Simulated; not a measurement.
## Geometry relaxation of GaH₃O

- system: GaH₃O
- method: RKS PBE/def2-TZVP

It belongs to a series of runs on one base structure; here: end point B relaxed. Figures and captions count atoms from 1; the log counts them from 0 in places.

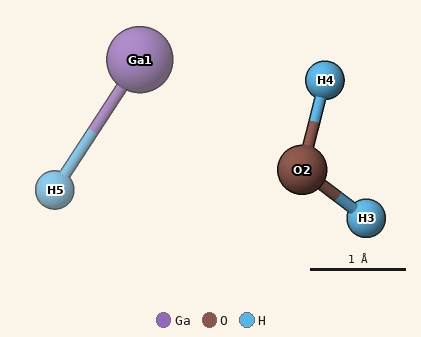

Figure 1. The starting structure (ball-and-stick view, seen at a tilt; atoms are numbered from 1 in the order of the input). Sticks mark near contacts. Bond lengths as drawn: Ga–H 1.68 Å and H–O 0.97 to 0.99 Å.

**Input file**
```yaml
crystal:
  periodic: [false, false, false]
  atoms:
    - { symbol: Ga, position_ang: [-0.254576, -0.319551, -1.012458] }
    - { symbol: O, position_ang: [1.260548, 0.309277, 1.476574] }
    - { symbol: H, position_ang: [0.978004, -0.380069, 2.104288] }
    - { symbol: H, position_ang: [1.818861, -0.182961, 0.823611] }
    - { symbol: H, position_ang: [-1.757537, 0.291905, -0.563615] }
basis:
  gaussian: { orbitals: def2-TZVP }
hamiltonian:
  xc: pbe
relax:
  f_tol: 0.03
  max_steps: 50
output:
  orbitals: {}
```

Machine: 2 threads of AMD EPYC (Zen 5), 32 GiB of memory available, shared host.

Launched with:
```bash
dft run input.yaml --threads 2 --pin off --max-ram 3072MiB --backend cpu --events-out ev --progress --plain --runs-dir out
```

**The program's output**
```
The last accepted step is kept in [file] (removed where the run ends without a failure and the disk answers)
Engine: dft, x86_64-unknown-linux-gnu
Functional definition: PBE
  parameter kappa = 0.804
  parameter beta = 0.06672455060314922
  exchange = pbe_x(kappa = kappa, mu = beta*pi^2/3)
  correlation = pbe_c(beta = beta)
651 factors; their error is unknown
mean field evaluation 1: about -54457.3462 eV, gradient 6.4e1 eV
mean field evaluation 2: about -54389.4671 eV, gradient 1.7e2 eV
mean field evaluation 4: about -54463.1993 eV, gradient 1.4e1 eV
mean field evaluation 8: about -54463.7658 eV, gradient 6.7e-2 eV
mean field evaluation 16: about -54463.7492 eV, gradient 5.0e-5 eV
mean field -54463.74915903 eV, -2001.5058647391 hartree, gradient 6.7e-6 eV, S^2 0.000000; 0 other end points of the search recorded, 0 dependent functions left out
the calculation of the forces begins
reference -54463.74919361 eV, -2001.5058660102 hartree; 21, 21 occupied and 76, 76 virtual orbitals, 651 factors
relax step   1: F+E_penalty+E_count = -54463.74915903 eV  Δ(F+E_penalty+E_count) = +0.000e0 eV  max|allowed force component| = 5.810e-1 eV/Å  Δτ_max = 0.0000 Å  (27 SCF iters, accepted)
these checks for a lower state are left out or cut short: starts, cluster_reference, orbital_swaps, neighbouring_geometries, increment
651 factors; their error is unknown
mean field -54463.76081257 eV, -2001.5062929988 hartree, gradient 1.4e-5 eV, S^2 0.000000; 0 other end points of the search recorded, 0 dependent functions left out
[... from here on the field's lines of each further geometry are left out, up to the last ...]
relax step   2: F+E_penalty+E_count = -54463.76081257 eV  Δ(F+E_penalty+E_count) = -1.165e-2 eV  max|allowed force component| = 1.504e0 eV/Å  Δτ_max = 0.1959 Å  (35 SCF iters, accepted)
relax step   3: F+E_penalty+E_count = -54463.80765529 eV  Δ(F+E_penalty+E_count) = -4.684e-2 eV  max|allowed force component| = 1.302e0 eV/Å  Δτ_max = 0.1804 Å  (29 SCF iters, accepted)
relax step   4: F+E_penalty+E_count = -54463.85875738 eV  Δ(F+E_penalty+E_count) = -5.110e-2 eV  max|allowed force component| = 7.848e-1 eV/Å  Δτ_max = 0.1946 Å  (28 SCF iters, accepted)
relax step   5: F+E_penalty+E_count = -54463.88108763 eV  Δ(F+E_penalty+E_count) = -2.233e-2 eV  max|allowed force component| = 5.816e-1 eV/Å  Δτ_max = 0.1364 Å  (26 SCF iters, accepted)
relax step   6: F+E_penalty+E_count = -54463.90997527 eV  Δ(F+E_penalty+E_count) = -2.889e-2 eV  max|allowed force component| = 2.030e-1 eV/Å  Δτ_max = 0.1961 Å  (28 SCF iters, accepted)
relax step   7: F+E_penalty+E_count = -54463.92144688 eV  Δ(F+E_penalty+E_count) = -1.147e-2 eV  max|allowed force component| = 6.946e-2 eV/Å  Δτ_max = 0.1443 Å  (33 SCF iters, accepted)
relax step   8: F+E_penalty+E_count = -54463.92753028 eV  Δ(F+E_penalty+E_count) = -6.083e-3 eV  max|allowed force component| = 4.344e-2 eV/Å  Δτ_max = 0.0898 Å  (28 SCF iters, accepted)
relax step   9: F+E_penalty+E_count = -54463.92357423 eV  Δ(F+E_penalty+E_count) = +3.956e-3 eV  max|allowed force component| = 6.588e-1 eV/Å  Δτ_max = 0.1627 Å  (27 SCF iters, rejected (line search))
relax step  10: F+E_penalty+E_count = -54463.93149066 eV  Δ(F+E_penalty+E_count) = -3.960e-3 eV  max|allowed force component| = 9.582e-2 eV/Å  Δτ_max = 0.0811 Å  (27 SCF iters, accepted)
relax step  11: F+E_penalty+E_count = -54463.93305975 eV  Δ(F+E_penalty+E_count) = -1.569e-3 eV  max|allowed force component| = 3.609e-1 eV/Å  Δτ_max = 0.0977 Å  (28 SCF iters, accepted)
relax step  12: F+E_penalty+E_count = -54463.93488054 eV  Δ(F+E_penalty+E_count) = -1.821e-3 eV  max|allowed force component| = 3.633e-1 eV/Å  Δτ_max = 0.1455 Å  (28 SCF iters, accepted)
relax step  13: F+E_penalty+E_count = -54463.94022157 eV  Δ(F+E_penalty+E_count) = -5.341e-3 eV  max|allowed force component| = 5.544e-1 eV/Å  Δτ_max = 0.1538 Å  (29 SCF iters, accepted)
relax step  14: F+E_penalty+E_count = -54463.94479483 eV  Δ(F+E_penalty+E_count) = -4.573e-3 eV  max|allowed force component| = 1.151e-1 eV/Å  Δτ_max = 0.0901 Å  (29 SCF iters, accepted)
relax step  15: F+E_penalty+E_count = -54463.95118024 eV  Δ(F+E_penalty+E_count) = -6.385e-3 eV  max|allowed force component| = 1.959e-1 eV/Å  Δτ_max = 0.0741 Å  (28 SCF iters, accepted)
the calculation of the forces begins
reference -54463.95194386 eV, -2001.5133169444 hartree; 21, 21 occupied and 76, 76 virtual orbitals, 651 factors
relax step  16: F+E_penalty+E_count = -54463.95191216 eV  Δ(F+E_penalty+E_count) = -7.319e-4 eV  max|allowed force component| = 2.572e-2 eV/Å  Δτ_max = 0.0112 Å  (30 SCF iters, accepted)
651 factors; their error is unknown
mean field evaluation 128: about -54463.9518 eV, gradient 2.8e-1 eV
```

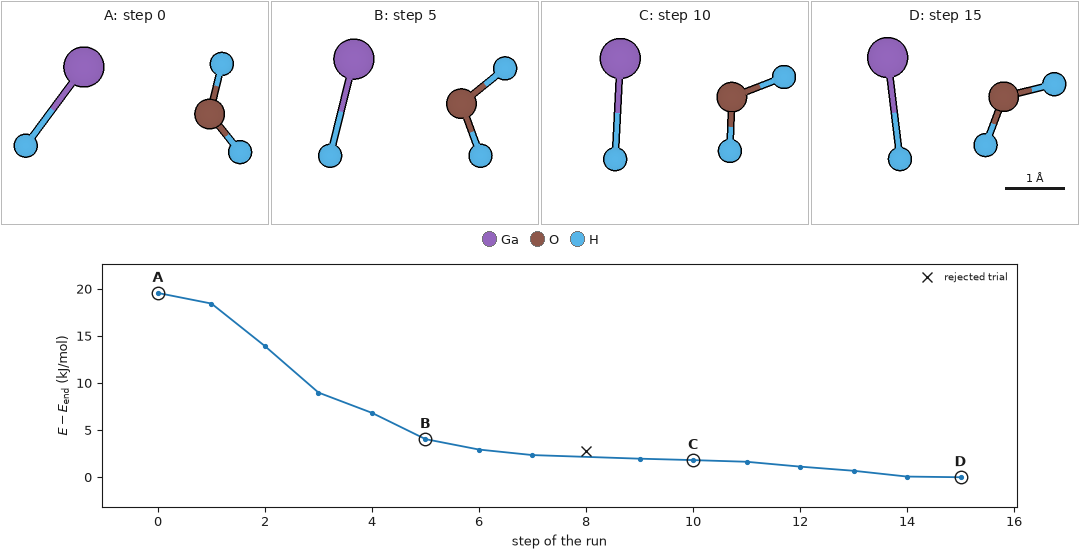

Figure 2. Frames of the relaxation (ball-and-stick view, seen at a tilt) above the curves, on which the letters mark them (the first geometry is step 0 here and step 1 in the log).

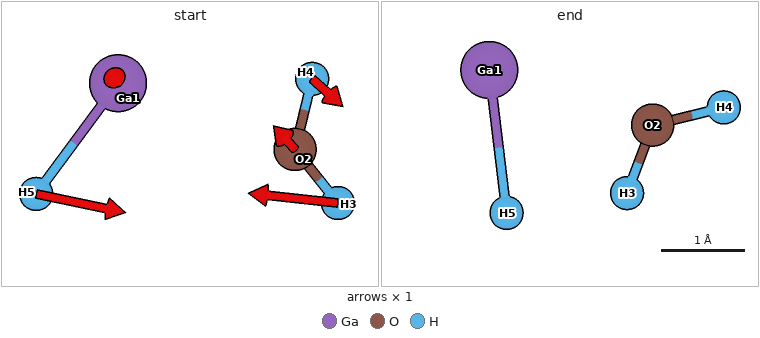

Figure 3. Before (left) and after (right) the relaxation, at one scale (ball-and-stick view, seen at a tilt). The red arrows give the displacements, at true length. The largest move after the best rigid fit is that of H5, 1.13 Å. By element the largest moves are H 1.13 Å, O 0.45 Å, Ga 0.42 Å. Distances before and after: Ga1–H5 1.684 → 1.755 Å, O2–H4 0.990 → 0.973 Å, O2–H3 0.974 → 0.990 Å. Among the angles that change: H3–O2–H4 103.7° → 106.6°. Over 15 geometry steps the energy falls by 19.6 kJ/mol. Largest force component: 0.58 eV/Å at the start, 0.026 eV/Å at the end. The line search rejected the trial step at point 8 (counted from 0) and went back. (Atoms are counted from 1 in the order of the input.)

```
mean field -54463.95191216 eV, -2001.5133157794 hartree, gradient 1.7e-5 eV, S^2 0.000000; 1 other end points of the search recorded, 0 dependent functions left out
the calculation of the forces begins
reference -54463.95194386 eV, -2001.5133169444 hartree; 21, 21 occupied and 76, 76 virtual orbitals, 651 factors
Total energy: -54463.95194386 eV, -2001.5133169444 hartree
Atom 0 at    -0.127481    -0.009457    -1.064867 Å, force    -0.012617     0.001647     0.022959 eV/Å
Atom 1 at     1.227522     0.268015     0.994085 Å, force    -0.009217    -0.013219    -0.000783 eV/Å
Atom 2 at     0.314249     0.051920     1.308723 Å, force     0.025717    -0.000504    -0.006765 eV/Å
Atom 3 at     1.792767    -0.484504     1.241041 Å, force    -0.010332     0.011481     0.005236 eV/Å
Atom 4 at    -1.161757    -0.107373     0.349418 Å, force     0.006449     0.000594    -0.020647 eV/Å
Dipole moment:     0.213969    -0.266011     0.197843 e Å
```

**Trajectory as extended XYZ (Å, eV, eV/Å), 16 frames, from step=1 to step=16**
```
5
Properties=species:S:1:pos:R:3:forces:R:3 step=1 energy=-54463.74916
Ga   -0.2546   -0.3196   -1.0125    0.1144   0.0264   0.1204
O     1.2605    0.3093    1.4766    0.2296  -0.4259  -0.5810
H     0.9780   -0.3801    2.1043   -0.0029   0.0440   0.0159
H     1.8189   -0.1830    0.8236   -0.3044   0.3372   0.4239
H    -1.7575    0.2919   -0.5636   -0.0367   0.0183   0.0208
5
Properties=species:S:1:pos:R:3:forces:R:3 step=2 energy=-54463.76081
Ga   -0.2051   -0.2965   -0.9380    0.0927  -0.0116   0.0151
O     1.1207    0.2711    1.3449    1.0462  -1.5045  -0.0902
H     0.9890   -0.3644    2.0996   -0.1139   0.6725  -0.5361
H     1.8721   -0.1908    0.8497   -1.0314   0.8257   0.5255
H    -1.7313    0.2992   -0.5277    0.0064   0.0179   0.0857
5
Properties=species:S:1:pos:R:3:forces:R:3 step=3 energy=-54463.80765
Ga   -0.1416   -0.3114   -0.8797    0.0115  -0.0244  -0.1573
O     1.0533    0.2290    1.2163    1.3007  -0.9527  -0.0686
H     0.8466   -0.3451    1.9905   -0.0609   0.3380  -0.2912
H     1.9280   -0.1569    0.8849   -1.3020   0.6438   0.3990
H    -1.6410    0.3030   -0.3836    0.0507  -0.0047   0.1180
5
Properties=species:S:1:pos:R:3:forces:R:3 step=4 energy=-54463.85876
Ga   -0.1166   -0.3201   -0.9714   -0.1698   0.1270   0.1213
O     1.0245    0.2094    1.1518    0.7848  -0.5562   0.0079
H     0.7540   -0.3047    1.9421   -0.0576   0.2141  -0.2208
H     1.9201   -0.1521    0.9261   -0.6918   0.3279   0.1736
H    -1.5367    0.2861   -0.2202    0.1344  -0.1129  -0.0820
5
Properties=species:S:1:pos:R:3:forces:R:3 step=5 energy=-54463.88109
Ga   -0.1358   -0.2482   -1.0087   -0.1107   0.0772   0.0640
O     1.0989    0.1990    1.0942   -0.1766  -0.4774   0.5712
H     0.6705   -0.2302    1.8773    0.2715   0.3912  -0.5816
H     1.9823   -0.2152    1.0297   -0.1943   0.0854  -0.0338
H    -1.5706    0.2133   -0.1640    0.2102  -0.0764  -0.0199
5
Properties=species:S:1:pos:R:3:forces:R:3 step=6 energy=-54463.90998
Ga   -0.0932   -0.1695   -1.0375   -0.0478   0.0402   0.0803
O     1.0765    0.2028    1.0541    0.0988  -0.2030   0.1030
H     0.6033   -0.1291    1.8417   -0.0033   0.0992  -0.1717
H     1.9098   -0.3018    1.0127   -0.0506   0.0890   0.0237
H    -1.4511    0.1162   -0.0426    0.0029  -0.0253  -0.0353
5
Properties=species:S:1:pos:R:3:forces:R:3 step=7 energy=-54463.92145
Ga   -0.1012   -0.0802   -1.0514   -0.0402  -0.0229  -0.0444
O     1.1011    0.1495    0.9823    0.0664   0.0170   0.0672
H     0.5403   -0.0325    1.7548   -0.0695  -0.0161  -0.0149
H     1.9241   -0.3526    1.1057    0.0286   0.0074  -0.0191
H    -1.4190    0.0345    0.0369    0.0148   0.0146   0.0112
5
Properties=species:S:1:pos:R:3:forces:R:3 step=8 energy=-54463.92753
Ga   -0.1148   -0.1060   -1.0617   -0.0167   0.0023  -0.0019
O     1.1136    0.1645    0.9824    0.0434   0.0261  -0.0040
H     0.4940   -0.0764    1.6916   -0.0329  -0.0054  -0.0028
H     1.9376   -0.3277    1.1357   -0.0028  -0.0136   0.0059
H    -1.3851    0.0642    0.0804    0.0090  -0.0094   0.0026
5
Properties=species:S:1:pos:R:3:forces:R:3 step=9 energy=-54463.92357 accepted=F
Ga   -0.1280   -0.0919   -1.0728   -0.0229   0.0126   0.0243
O     1.1499    0.1869    0.9608   -0.3438  -0.3321   0.5537
H     0.4012   -0.0794    1.5581    0.6588   0.2178  -0.5180
H     1.9365   -0.3445    1.2016   -0.3180   0.1311  -0.0497
H    -1.3143    0.0475    0.1807    0.0260  -0.0294  -0.0104
5
Properties=species:S:1:pos:R:3:forces:R:3 step=10 energy=-54463.93149
Ga   -0.1183   -0.0879   -1.0674   -0.0170   0.0016   0.0047
O     1.1336    0.1799    0.9721    0.0069  -0.0295   0.0934
H     0.4500   -0.0614    1.6252    0.0651   0.0223  -0.0958
H     1.9258   -0.3517    1.1649   -0.0585   0.0155  -0.0007
H    -1.3458    0.0398    0.1337    0.0035  -0.0099  -0.0016
5
Properties=species:S:1:pos:R:3:forces:R:3 step=11 energy=-54463.93306
Ga   -0.1223   -0.0776   -1.0589   -0.0009   0.0059  -0.0451
O     1.1714    0.2150    0.9757   -0.2467  -0.2493   0.3455
H     0.4068   -0.0552    1.5378    0.3609   0.1617  -0.2872
H     1.9134   -0.3810    1.1946   -0.1522   0.0991  -0.0527
H    -1.3239    0.0174    0.1792    0.0389  -0.0174   0.0395
5
Properties=species:S:1:pos:R:3:forces:R:3 step=12 energy=-54463.93488
Ga   -0.1198   -0.0412   -1.0829   -0.0467   0.0000   0.1104
O     1.1695    0.2250    0.9610    0.1142  -0.3549   0.3633
H     0.3559    0.0003    1.4748    0.3105   0.0749  -0.3141
H     1.8616   -0.4261    1.2095   -0.3211   0.2910  -0.0909
H    -1.2218   -0.0394    0.2660   -0.0568  -0.0110  -0.0688
5
Properties=species:S:1:pos:R:3:forces:R:3 step=13 energy=-54463.94022
Ga   -0.1178   -0.0087   -1.0468   -0.0393  -0.0143  -0.0701
O     1.2262    0.2564    0.9714   -0.0353  -0.5544   0.3844
H     0.3191    0.0406    1.3310    0.4470   0.0688  -0.1489
H     1.8294   -0.4747    1.2497   -0.4653   0.4878  -0.1915
H    -1.2116   -0.0949    0.3232    0.0929   0.0121   0.0261
5
Properties=species:S:1:pos:R:3:forces:R:3 step=14 energy=-54463.94480
Ga   -0.1609   -0.0208   -1.0813    0.0924   0.0318  -0.0364
O     1.2210    0.2679    1.0072   -0.0478  -0.0285  -0.0462
H     0.3070   -0.0042    1.2760   -0.0166   0.1047   0.0196
H     1.8108   -0.4572    1.2703    0.0871  -0.0548   0.0056
H    -1.1326   -0.0671    0.3562   -0.1151  -0.0532   0.0575
5
Properties=species:S:1:pos:R:3:forces:R:3 step=15 energy=-54463.95118
Ga   -0.1373   -0.0046   -1.0674    0.0312  -0.0017  -0.0199
O     1.2324    0.2644    0.9902   -0.1563  -0.0428   0.0608
H     0.3148    0.0598    1.3125    0.1959   0.0102  -0.0716
H     1.7944   -0.4871    1.2496   -0.0420   0.0281  -0.0043
H    -1.1590   -0.1139    0.3435   -0.0288   0.0061   0.0350
5
Properties=species:S:1:pos:R:3:forces:R:3 step=16 energy=-54463.95191
Ga   -0.1275   -0.0095   -1.0649   -0.0126   0.0016   0.0230
O     1.2275    0.2680    0.9941   -0.0092  -0.0132  -0.0008
H     0.3142    0.0519    1.3087    0.0257  -0.0005  -0.0068
H     1.7928   -0.4845    1.2410   -0.0103   0.0115   0.0052
H    -1.1618   -0.1074    0.3494    0.0064   0.0006  -0.0206
```

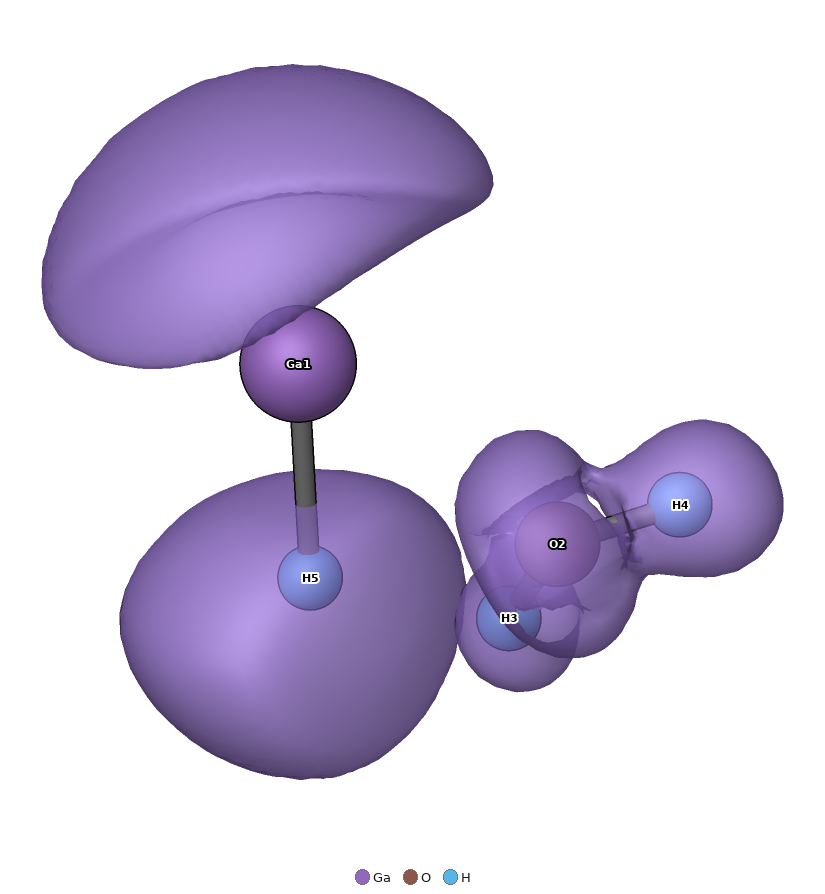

Figure 4. Isosurface of the electron localisation function at 0.8 (purple), seen at a tilt. Only the valence region is drawn (cores and ρ < 0.01 e/Å³ removed). Values along some short contacts: Ga1···O2 (2.48 Å): the ELF is only about 0.15 between them.

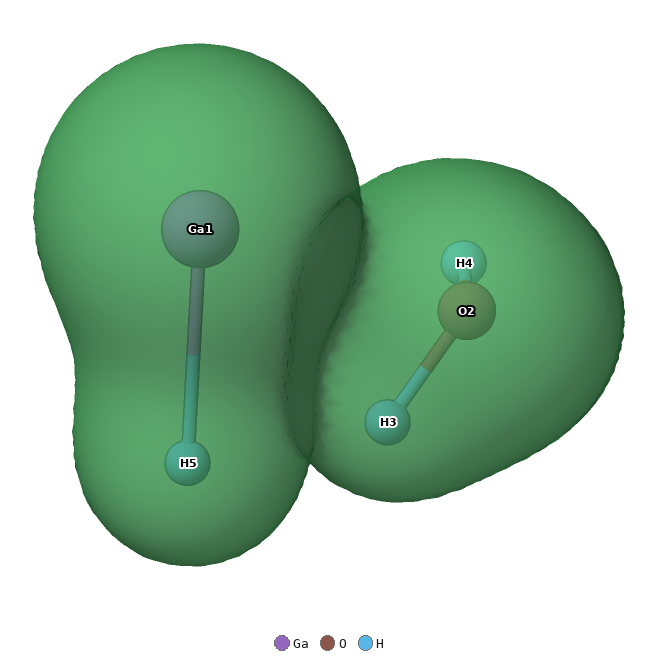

Figure 5. Isosurface of the total electron density at 0.15 e/Å³ (green), seen at an oblique angle. At this value the surface is in one piece. On the grid the lowest density along these lines, outside the cores, is 0.21 e/Å³ (Ga···O, 2.48 Å), 2.3 e/Å³ (O–H, 0.97 Å) and 0.56 e/Å³ (Ga–H, 1.75 Å).

**Results in brief**

| quantity | value |
| --- | --- |
| outcome | converged |
| total energy | −54463.9519 eV |
| mean-field energy | −54463.9519 eV |
| largest force (length of the vector) at the end | 0.027 eV/Å |
| wall time | 6.2 s (CPU time 11 s) |
| peak memory | 0.16 GiB |
